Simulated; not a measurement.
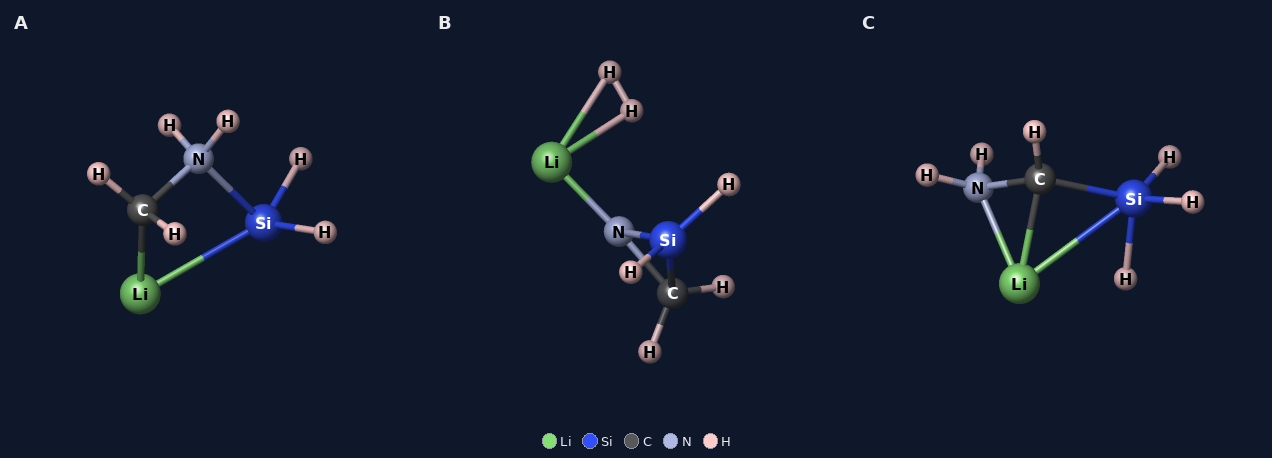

3 stationary structures of one formula. Geometries: PBE-D4/def2-SVP. Electronic energies: PBE-D4/def2-SVP, without zero-point energy. No frequency run is at hand to confirm each as a minimum. Each is one conformer, not always the lowest.

Question: Which is lowest in energy, and by how much?

Answer: C is lowest; A lies 0.564 eV above it, B lies 0.906 eV above it.

Cost: 3 timed runs behind this (inputs of 10 atoms) needed 24 s to 1.9 min of wall time each, on 2 threads of Intel Xeon Platinum 8175M. The hosts were shared with other jobs. The program was a development build.
